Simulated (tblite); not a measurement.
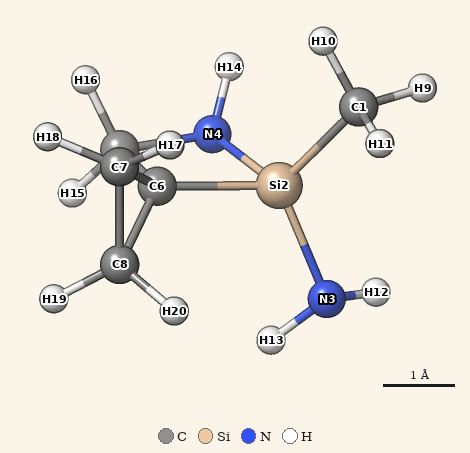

*The structure as given in the input (ball-and-stick view, seen at a tilt; atoms are numbered from 1 in the order of the input).*

Bond lengths as drawn: C–C 1.46 to 1.50 Å, C–H 1.10 to 1.12 Å, C–N 1.44 Å, C–Si 1.81 to 1.86 Å, H–N 1.03 to 1.04 Å and N–Si 1.77 to 1.80 Å.

**Geometry relaxation of C₅H₁₂N₂Si (part 1 of 2)**

The run: geometry relaxation of C₅H₁₂N₂Si. Method and program: GFN2-xTB geometry optimisation, gas phase (tblite 0.8.0).

It belongs to a series of runs on one base structure; here: ring closed by a new N-C bond.

**Input**
```
{"job": {"kind": "relax", "xc": "GFN2-xTB", "basis": "xTB"}, "charge": 0, "multiplicity": 1}
C      1.894800     0.583200     1.323900
Si     0.978600    -0.093400    -0.145100
N      1.611300    -1.651900    -0.774600
N      0.466100     1.067600    -1.383900
C     -0.964000     0.910900    -1.261200
C     -0.826200     0.024500    -0.109800
C     -1.685500     0.036700     1.084900
C     -1.637200    -1.165800     0.187100
H      2.938500     0.850100     1.100600
H      1.393700     1.483300     1.739000
H      1.897100    -0.189600     2.112900
H      2.493500    -1.474800    -1.274300
H      0.889600    -2.021100    -1.430800
H      0.840300     2.023000    -1.305700
H     -1.497200     0.565200    -2.161700
H     -1.402900     1.899600    -0.954700
H     -1.178100     0.039600     2.063200
H     -2.658300     0.577000     1.019700
H     -2.497300    -1.425900    -0.451300
H     -1.061800    -2.027700     0.618600
```

The first line tells a small driver script what to run in tblite; the rest is the geometry in Å.

Machine: 1 CPU thread, shared host.

Command:
```bash
OMP_NUM_THREADS=1 python <driver script> task.json out
```

**The program's output**
```
step      E/eV     max force
  0    -662.31341    2.977
  1    -662.69305    1.192
  2    -662.81977    0.820
  3    -662.92325    0.787
  4    -662.97868    0.543
  5    -663.01818    0.510
  6    -663.05520    0.423
  7    -663.08254    0.438
  8    -663.10587    0.376
  9    -663.12656    0.365
 10    -663.14287    0.283
 11    -663.15453    0.325
 12    -663.16535    0.333
 13    -663.17751    0.279
 14    -663.18953    0.289
 15    -663.19929    0.214
 16    -663.20869    0.274
 17    -663.21955    0.310
 18    -663.23176    0.327
 19    -663.23309    1.057
 20    -663.25090    0.276
 21    -663.25854    0.201
 22    -663.26957    0.201
 23    -663.27369    0.180
 24    -663.27826    0.136
 25    -663.28062    0.179
 26    -663.28395    0.189
 27    -663.28711    0.174
 28    -663.29031    0.135
 29    -663.29279    0.119
 30    -663.29570    0.149
 31    -663.29876    0.181
 32    -663.30171    0.162
 33    -663.30386    0.101
 34    -663.30553    0.104
 35    -663.30701    0.091
 36    -663.30850    0.114
 37    -663.30969    0.069
 38    -663.31054    0.063
 39    -663.31122    0.061
 40    -663.31194    0.096
 41    -663.31285    0.101
 42    -663.31393    0.085
 43    -663.31510    0.085
 44    -663.31630    0.086
 45    -663.31746    0.117
 46    -663.31863    0.126
 47    -663.31994    0.131
 48    -663.32136    0.085
 49    -663.32282    0.089
 50    -663.32395    0.084
 51    -663.32482    0.058
 52    -663.32536    0.052
 53    -663.32598    0.060
 54    -663.32650    0.063
 55    -663.32690    0.057
 56    -663.32717    0.044
 57    -663.32740    0.047
 58    -663.32767    0.040
 59    -663.32797    0.042
 60    -663.32819    0.035
 61    -663.32836    0.029
 62    -663.32852    0.035
 63    -663.32872    0.036
 64    -663.32893    0.034
 65    -663.32912    0.032
 66    -663.32925    0.022
 67    -663.32937    0.027
 68    -663.32948    0.025
 69    -663.32958    0.022
 70    -663.32967    0.031
 71    -663.32977    0.038
 72    -663.32991    0.047
 73    -663.33007    0.032
 74    -663.33025    0.034
 75    -663.33045    0.044
 76    -663.33069    0.057
 77    -663.33096    0.067
 78    -663.33119    0.047
 79    -663.33135    0.031
 80    -663.33148    0.033
 81    -663.33160    0.034
 82    -663.33171    0.038
 83    -663.33179    0.019
 84    -663.33185    0.019
 85    -663.33192    0.022
 86    -663.33199    0.028
 87    -663.33206    0.023
 88    -663.33211    0.015
 89    -663.33214    0.019
 90    -663.33217    0.016
 91    -663.33222    0.022
 92    -663.33227    0.019
 93    -663.33231    0.014
 94    -663.33234    0.012
 95    -663.33237    0.011
 96    -663.33240    0.011
 97    -663.33243    0.015
 98    -663.33245    0.016
 99    -663.33247    0.012
100    -663.33250    0.013
101    -663.33252    0.011
102    -663.33254    0.012
103    -663.33255    0.007
```

**Trajectory as extended XYZ (Å, eV, eV/Å), 24 of the 104 frames kept, from step=0 to step=103**
```
20
Properties=species:S:1:pos:R:3:forces:R:3 step=0 energy=-662.31341
C     1.8948    0.5832    1.3239    0.5190   0.3070   1.1520
Si    0.9786   -0.0934   -0.1451    1.4250  -0.4650  -1.2600
N     1.6113   -1.6519   -0.7746   -0.7070   1.3190  -0.4210
N     0.4661    1.0676   -1.3839    2.3950   1.3530  -1.1390
C    -0.9640    0.9109   -1.2612   -0.4120   2.1680   0.1510
C    -0.8262    0.0245   -0.1098   -1.9840  -1.6700   0.9980
C    -1.6855    0.0367    1.0849   -1.2830   0.2180   0.6090
C    -1.6372   -1.1658    0.1871   -0.2910  -1.7390   0.8420
H     2.9385    0.8501    1.1006   -0.5070  -0.1750   0.1160
H     1.3937    1.4833    1.7390    0.3590  -0.6080  -0.2990
H     1.8971   -0.1896    2.1129    0.1690   0.5080  -0.3240
H     2.4935   -1.4748   -1.2743   -0.6620  -0.4620   0.2230
H     0.8896   -2.0211   -1.4308    1.0670   0.1630   0.5310
H     0.8403    2.0230   -1.3057   -0.4400  -0.6100  -0.6780
H    -1.4972    0.5652   -2.1617    0.4620  -0.0850   0.2050
H    -1.4029    1.8996   -0.9547   -0.1080  -0.6670  -0.3680
H    -1.1781    0.0396    2.0632   -0.6570  -0.1410  -0.5330
H    -2.6583    0.5770    1.0197    1.0180  -0.1540   0.3140
H    -2.4973   -1.4259   -0.4513    0.4750   0.1300   0.6190
H    -1.0618   -2.0277    0.6186   -0.8390   0.6100  -0.7370
20
Properties=species:S:1:pos:R:3:forces:R:3 step=4 energy=-662.97868
C     1.9089    0.5789    1.3408    0.0120  -0.0350  -0.1160
Si    1.0062   -0.0505   -0.1980   -0.0780   0.3040   0.1380
N     1.5856   -1.5628   -0.7919    0.1010   0.0330  -0.0810
N     0.5371    1.0958   -1.4576   -0.3350   0.2670   0.0550
C    -0.9282    0.9580   -1.2450   -0.1210  -0.0600   0.0250
C    -0.8594   -0.0297   -0.0983    0.0460   0.0710   0.2210
C    -1.7410   -0.0049    1.1072    0.1600   0.2320  -0.1060
C    -1.6908   -1.2158    0.2480    0.2120   0.0440  -0.3600
H     2.9294    0.8447    1.1117    0.1800   0.0130   0.0190
H     1.4098    1.4594    1.7280    0.0030   0.0540   0.0400
H     1.9153   -0.1721    2.1177    0.0640  -0.0710   0.0540
H     2.4703   -1.5161   -1.2651    0.3030  -0.1100   0.0360
H     0.9428   -2.0283   -1.4135   -0.0990  -0.1160  -0.0060
H     0.8414    2.0495   -1.3611    0.0860   0.1490  -0.3960
H    -1.4414    0.5726   -2.1344    0.2720   0.0010  -0.0590
H    -1.4231    1.8982   -0.9682    0.1800  -0.0990  -0.0110
H    -1.2327    0.0235    2.0519   -0.1680  -0.2150   0.3400
H    -2.6315    0.5944    1.0481   -0.1480   0.1600   0.0840
H    -2.5006   -1.4385   -0.4123   -0.4950  -0.2210   0.0310
H    -1.1034   -2.0456    0.5888   -0.1750  -0.4010   0.0940
20
Properties=species:S:1:pos:R:3:forces:R:3 step=9 energy=-663.12656
C     1.9342    0.5822    1.3415   -0.0030  -0.0140  -0.1230
Si    1.0230    0.0000   -0.2157   -0.0380  -0.0110   0.1700
N     1.5999   -1.5061   -0.8303    0.0750  -0.0180   0.0610
N     0.5202    1.1499   -1.4415    0.0880   0.0090   0.2040
C    -0.9300    0.9628   -1.2329    0.1340  -0.0020  -0.0610
C    -0.8548   -0.0308   -0.0823    0.0850  -0.1180  -0.1350
C    -1.7459   -0.0059    1.1126   -0.0380  -0.2240  -0.0170
C    -1.7021   -1.2239    0.2178   -0.2410   0.1090   0.2510
H     2.9609    0.8434    1.1227    0.0710   0.0330   0.0200
H     1.4287    1.4580    1.7349    0.0930   0.0430   0.0590
H     1.9371   -0.1767    2.1147    0.0140  -0.0370  -0.0600
H     2.5183   -1.5570   -1.2365    0.0960  -0.0130   0.0480
H     0.9549   -2.0409   -1.3918    0.0160   0.0370  -0.0080
H     0.8486    2.1026   -1.4977   -0.1300  -0.0840  -0.2150
H    -1.3717    0.5634   -2.1509   -0.0840   0.0170   0.0520
H    -1.4156    1.8976   -0.9649   -0.2200   0.0660   0.0240
H    -1.3095   -0.0430    2.1043   -0.0170  -0.1190  -0.1240
H    -2.6324    0.6200    1.0743    0.0870  -0.1070  -0.0750
H    -2.5807   -1.4756   -0.3662    0.0920   0.2180  -0.0250
H    -1.1881   -2.1093    0.5849   -0.0800   0.2160  -0.0440
20
Properties=species:S:1:pos:R:3:forces:R:3 step=13 energy=-663.17751
C     1.9565    0.5896    1.3360    0.0710   0.0140   0.1160
Si    1.0291    0.0028   -0.1977    0.0190  -0.0030  -0.0990
N     1.6257   -1.4898   -0.8357   -0.0090   0.0230   0.1140
N     0.5160    1.1772   -1.3770   -0.1040   0.0410  -0.0540
C    -0.9260    0.9679   -1.2289   -0.1780  -0.0310   0.1540
C    -0.8511   -0.0502   -0.0916   -0.1160   0.0160   0.1290
C    -1.7463   -0.0229    1.1132    0.0090   0.1600   0.0100
C    -1.7398   -1.2135    0.2234    0.0770  -0.1330  -0.2330
H     2.9886    0.8483    1.1297   -0.0110  -0.0190  -0.0360
H     1.4627    1.4643    1.7506    0.0790  -0.0220   0.0060
H     1.9506   -0.1858    2.0930    0.0610   0.0010   0.0170
H     2.5593   -1.5749   -1.2060   -0.0830   0.0140   0.0670
H     0.9690   -2.0316   -1.3797    0.1710   0.0530  -0.0140
H     0.8266    2.1057   -1.6138    0.0340  -0.1400  -0.0700
H    -1.3610    0.5633   -2.1528    0.0210   0.0630   0.0670
H    -1.4514    1.8936   -0.9601   -0.0390  -0.1600  -0.0080
H    -1.3394   -0.1042    2.1090    0.1330   0.0060   0.0010
H    -2.6185    0.6106    1.0659   -0.0580   0.1210  -0.0030
H    -2.6135   -1.4401   -0.3626   -0.1260   0.1230  -0.1940
H    -1.2422   -2.0997    0.5820    0.0480  -0.1260   0.0300
20
Properties=species:S:1:pos:R:3:forces:R:3 step=18 energy=-663.23176
C     1.9965    0.5928    1.3450   -0.0570  -0.0570  -0.1730
Si    1.0361    0.0216   -0.1902   -0.1690   0.1340   0.1820
N     1.6558   -1.4761   -0.7880   -0.0440  -0.0210   0.0150
N     0.4673    1.2138   -1.3100   -0.0410  -0.1750   0.1110
C    -0.9656    0.9598   -1.1934    0.1670   0.0590  -0.1840
C    -0.8564   -0.0620   -0.0759    0.1130  -0.0060  -0.1170
C    -1.7597   -0.0327    1.1122    0.0160  -0.1120  -0.0820
C    -1.7709   -1.2143    0.1805   -0.0870   0.1980   0.2450
H     3.0247    0.8439    1.1179    0.0440  -0.0450  -0.0470
H     1.5309    1.4700    1.7795   -0.0090  -0.0100   0.0290
H     1.9957   -0.1992    2.0834    0.0620   0.0180   0.0510
H     2.5913   -1.5760   -1.1364    0.2230   0.0960   0.1030
H     1.0381   -2.0054   -1.3805   -0.1040  -0.0590  -0.0480
H     0.8069    2.0365   -1.7687    0.0380   0.0890  -0.1220
H    -1.3617    0.5696   -2.1379   -0.0950  -0.1100   0.0200
H    -1.5325    1.8542   -0.9330   -0.0710   0.0970   0.1120
H    -1.3254   -0.1595    2.0935   -0.1010   0.0630   0.0000
H    -2.6088    0.6388    1.0639    0.0870  -0.0460   0.1400
H    -2.6581   -1.3482   -0.4279    0.2060  -0.0990  -0.0070
H    -1.3093   -2.1168    0.5631   -0.1780  -0.0140  -0.2300
20
Properties=species:S:1:pos:R:3:forces:R:3 step=22 energy=-663.26957
C     2.0228    0.5906    1.3404    0.0290   0.0200   0.0480
Si    1.0281    0.0400   -0.1742   -0.0040  -0.1030  -0.0810
N     1.6732   -1.4623   -0.7613   -0.0280   0.0880  -0.0720
N     0.4409    1.2495   -1.2698    0.0800   0.0560  -0.0190
C    -0.9829    0.9646   -1.1889   -0.0340  -0.0020   0.0710
C    -0.8559   -0.0650   -0.0768   -0.1320  -0.0250   0.0520
C    -1.7661   -0.0435    1.1107    0.0800   0.1490   0.0400
C    -1.7989   -1.1979    0.1697    0.0010  -0.0760  -0.1140
H     3.0527    0.8298    1.0979   -0.0390  -0.0210  -0.0750
H     1.5785    1.4676    1.8017    0.0180  -0.0310  -0.0420
H     2.0397   -0.2016    2.0823    0.0060   0.0170  -0.0480
H     2.6330   -1.5566   -1.0583   -0.0640   0.0820   0.1430
H     1.0783   -1.9925   -1.3828    0.0640   0.0310   0.0430
H     0.7911    1.9720   -1.8792   -0.0290  -0.0940   0.0520
H    -1.3758    0.5531   -2.1294   -0.0200   0.0400   0.0610
H    -1.5901    1.8355   -0.8975    0.1430  -0.0670  -0.1240
H    -1.3349   -0.1862    2.0865    0.0040  -0.0210   0.1310
H    -2.5888    0.6563    1.0909   -0.0520  -0.0070   0.0480
H    -2.6580   -1.3045   -0.4738   -0.0620  -0.0050  -0.0780
H    -1.3921   -2.1383    0.5089    0.0390  -0.0320  -0.0360
20
Properties=species:S:1:pos:R:3:forces:R:3 step=27 energy=-663.28711
C     2.0388    0.5877    1.3334   -0.0190  -0.0020  -0.0560
Si    1.0188    0.0461   -0.1695   -0.0920   0.0610   0.1350
N     1.6765   -1.4336   -0.7558    0.0610  -0.0680   0.0290
N     0.4312    1.2680   -1.2446   -0.0070   0.0630  -0.1290
C    -0.9893    0.9605   -1.1757    0.0010   0.0290  -0.0210
C    -0.8663   -0.0674   -0.0660    0.0240   0.0560   0.0200
C    -1.7702   -0.0471    1.1224   -0.0610  -0.1040  -0.0210
C    -1.8215   -1.1924    0.1503   -0.0210   0.0510   0.0820
H     3.0618    0.8168    1.0598    0.0070   0.0140  -0.0460
H     1.6113    1.4648    1.8046    0.0070   0.0290  -0.0180
H     2.0694   -0.2047    2.0723   -0.0030  -0.0240  -0.0240
H     2.6535   -1.5236   -0.9707    0.0700  -0.0250   0.0320
H     1.1183   -1.9852   -1.3843    0.0110  -0.0570  -0.0880
H     0.7794    1.9130   -1.9369   -0.0060  -0.0670   0.0950
H    -1.3867    0.5497   -2.1128    0.0540  -0.0350  -0.0110
H    -1.5959    1.8278   -0.9027   -0.0070   0.1170   0.0120
H    -1.3425   -0.2077    2.1032   -0.0420  -0.0650  -0.0740
H    -2.5870    0.6629    1.1217   -0.0080  -0.0590   0.0030
H    -2.6719   -1.2741   -0.5150    0.0020   0.0550   0.0730
H    -1.4328   -2.1510    0.4632    0.0290   0.0330   0.0090
20
Properties=species:S:1:pos:R:3:forces:R:3 step=31 energy=-663.29876
C     2.0463    0.5888    1.3224    0.0090   0.0140   0.0010
Si    1.0023    0.0481   -0.1553    0.0410  -0.1020  -0.1440
N     1.6832   -1.4243   -0.7515    0.0230  -0.0250   0.0260
N     0.4252    1.2702   -1.2384    0.0430  -0.0380   0.0130
C    -0.9947    0.9686   -1.1695   -0.0190   0.0600   0.0050
C    -0.8786   -0.0558   -0.0525   -0.0770   0.0210  -0.0440
C    -1.7880   -0.0651    1.1326    0.0310   0.1350   0.0170
C    -1.8362   -1.1855    0.1469    0.0410  -0.0270  -0.0630
H     3.0635    0.8131    1.0216   -0.0130  -0.0030   0.0010
H     1.6320    1.4704    1.7980    0.0280  -0.0110   0.0080
H     2.0833   -0.2109    2.0543    0.0310   0.0520  -0.0040
H     2.6750   -1.5101   -0.9072   -0.1000  -0.0390   0.0200
H     1.1550   -1.9889   -1.3998    0.1200   0.0660   0.0180
H     0.7786    1.8795   -1.9559    0.0320   0.0090   0.0260
H    -1.3793    0.5423   -2.1057   -0.0210   0.0130   0.0260
H    -1.5894    1.8529   -0.9141   -0.0300  -0.0200   0.0000
H    -1.3573   -0.2425    2.1052   -0.0060  -0.0520   0.0530
H    -2.5965    0.6494    1.1405   -0.1110  -0.0050   0.0340
H    -2.6872   -1.2431   -0.5173   -0.0130  -0.0290   0.0180
H    -1.4423   -2.1463    0.4425   -0.0100  -0.0180  -0.0090
20
Properties=species:S:1:pos:R:3:forces:R:3 step=36 energy=-663.30850
C     2.0534    0.5897    1.3026    0.0300   0.0050   0.0190
Si    0.9897    0.0382   -0.1588   -0.0310   0.0270   0.0670
N     1.6928   -1.4279   -0.7309   -0.0140  -0.0470   0.0330
N     0.4233    1.2673   -1.2342   -0.0300  -0.0050  -0.0090
C    -1.0013    0.9850   -1.1637   -0.0100  -0.0220   0.0030
C    -0.8964   -0.0377   -0.0442    0.0010   0.0090   0.0290
C    -1.8035   -0.0658    1.1441   -0.0220  -0.0500  -0.0160
C    -1.8483   -1.1731    0.1358   -0.0410   0.0010   0.0150
H     3.0634    0.8077    0.9779    0.0340   0.0190  -0.0150
H     1.6608    1.4729    1.7912   -0.0250   0.0150  -0.0300
H     2.1105   -0.2036    2.0382    0.0120  -0.0110   0.0150
H     2.6884   -1.5052   -0.8291    0.1020  -0.0420   0.0280
H     1.2208   -1.9823   -1.4238   -0.0320  -0.0230  -0.0680
H     0.7897    1.8426   -1.9706    0.0350   0.0750  -0.0430
H    -1.3859    0.5428   -2.0917   -0.0400   0.0490  -0.0160
H    -1.5937    1.8747   -0.9235    0.0150  -0.0150   0.0210
H    -1.3754   -0.2820    2.1130   -0.0150   0.0530  -0.0280
H    -2.6315    0.6306    1.1752    0.0390  -0.0370   0.0060
H    -2.7049   -1.2215   -0.5214   -0.0160  -0.0160  -0.0180
H    -1.4573   -2.1417    0.4110    0.0080   0.0170   0.0070
20
Properties=species:S:1:pos:R:3:forces:R:3 step=40 energy=-663.31194
C     2.0572    0.5910    1.3007   -0.0020  -0.0050  -0.0180
Si    0.9884    0.0331   -0.1574    0.0080  -0.0280  -0.0210
N     1.6939   -1.4430   -0.7216    0.0020   0.0360  -0.0180
N     0.4246    1.2618   -1.2405   -0.0100  -0.0840   0.0450
C    -1.0025    0.9870   -1.1642    0.0050   0.0190  -0.0030
C    -0.9003   -0.0341   -0.0428   -0.0010  -0.0310  -0.0470
C    -1.8091   -0.0689    1.1437    0.0030   0.0120   0.0000
C    -1.8519   -1.1720    0.1349    0.0150  -0.0280  -0.0060
H     3.0661    0.8120    0.9712   -0.0010   0.0100   0.0050
H     1.6585    1.4757    1.7828    0.0010  -0.0010  -0.0200
H     2.1166   -0.1998    2.0397    0.0190   0.0160   0.0010
H     2.6940   -1.5174   -0.8167   -0.0530  -0.0170   0.0490
H     1.2308   -1.9797   -1.4382    0.0120   0.0310   0.0160
H     0.7981    1.8519   -1.9633   -0.0180   0.0300  -0.0110
H    -1.3982    0.5554   -2.0928   -0.0050   0.0050  -0.0050
H    -1.5912    1.8770   -0.9205    0.0190   0.0380   0.0440
H    -1.3786   -0.2767    2.1115    0.0120   0.0000   0.0200
H    -2.6399    0.6202    1.1809   -0.0150   0.0360  -0.0230
H    -2.7095   -1.2274   -0.5212    0.0040   0.0000  -0.0100
H    -1.4520   -2.1354    0.4109    0.0030  -0.0400   0.0010
20
Properties=species:S:1:pos:R:3:forces:R:3 step=45 energy=-663.31746
C     2.0629    0.5907    1.2848   -0.0030   0.0250   0.0210
Si    0.9781    0.0158   -0.1540   -0.0050   0.0240   0.0010
N     1.6900   -1.4531   -0.7139   -0.0130  -0.0170  -0.0070
N     0.4262    1.2266   -1.2562    0.0100   0.0700  -0.0930
C    -1.0060    0.9970   -1.1619   -0.0120  -0.0250   0.0320
C    -0.9138   -0.0355   -0.0476    0.0090   0.0260   0.0490
C    -1.8213   -0.0746    1.1432    0.0220   0.0040  -0.0150
C    -1.8566   -1.1799    0.1328    0.0040   0.0170  -0.0060
H     3.0662    0.8220    0.9447   -0.0120  -0.0040  -0.0230
H     1.6565    1.4797    1.7512    0.0070   0.0170   0.0320
H     2.1424   -0.1832    2.0394   -0.0050   0.0080  -0.0100
H     2.6908   -1.5431   -0.7448    0.0200  -0.0330   0.0300
H     1.2632   -1.9651   -1.4681   -0.0110  -0.0090  -0.0160
H     0.8039    1.8636   -1.9387   -0.0330  -0.0360   0.0450
H    -1.4238    0.5847   -2.0907   -0.0160   0.0340   0.0300
H    -1.5629    1.9048   -0.8989    0.0270  -0.0480   0.0170
H    -1.3852   -0.2681    2.1138   -0.0050  -0.0400  -0.0490
H    -2.6597    0.6093    1.1873    0.0490  -0.0240  -0.0760
H    -2.7139   -1.2390   -0.5247    0.0100  -0.0110   0.0290
H    -1.4422   -2.1419    0.3994   -0.0410   0.0230   0.0080
20
Properties=species:S:1:pos:R:3:forces:R:3 step=49 energy=-663.32282
C     2.0681    0.5983    1.2761    0.0050   0.0290   0.0120
Si    0.9765    0.0120   -0.1543    0.0560  -0.0070  -0.0480
N     1.6875   -1.4601   -0.7082   -0.0110   0.0310   0.0220
N     0.4221    1.2032   -1.2779    0.0480   0.0150  -0.0080
C    -1.0111    0.9990   -1.1496    0.0490   0.0410  -0.0570
C    -0.9130   -0.0413   -0.0473    0.0120  -0.0320  -0.0750
C    -1.8236   -0.0794    1.1344   -0.0030  -0.0220   0.0170
C    -1.8592   -1.1847    0.1276    0.0060  -0.0150  -0.0300
H     3.0662    0.8321    0.9246    0.0130   0.0180  -0.0470
H     1.6628    1.4887    1.7395   -0.0060   0.0380   0.0420
H     2.1666   -0.1651    2.0380   -0.0420  -0.0340  -0.0010
H     2.6848   -1.5846   -0.6748   -0.0110  -0.0210   0.0090
H     1.2879   -1.9485   -1.4918   -0.0010  -0.0220  -0.0160
H     0.7935    1.8736   -1.9295   -0.0100  -0.0170   0.0200
H    -1.4527    0.6218   -2.0802   -0.0550  -0.0440   0.0210
H    -1.5428    1.9115   -0.8594   -0.0080   0.0150   0.0370
H    -1.3880   -0.2766    2.1005   -0.0270  -0.0150   0.0840
H    -2.6581    0.6056    1.1575   -0.0170   0.0370   0.0300
H    -2.7172   -1.2466   -0.5255   -0.0250   0.0210  -0.0410
H    -1.4554   -2.1483    0.3969    0.0270  -0.0190   0.0290
```

Time and hardware: the GFN2-xTB geometry optimisation behind this (20 atoms in its input) took 1.4 s (wall time) on one thread of Arm Neoverse N1, with a peak memory of 0.18 GiB. The machine was shared, so the time is rough.
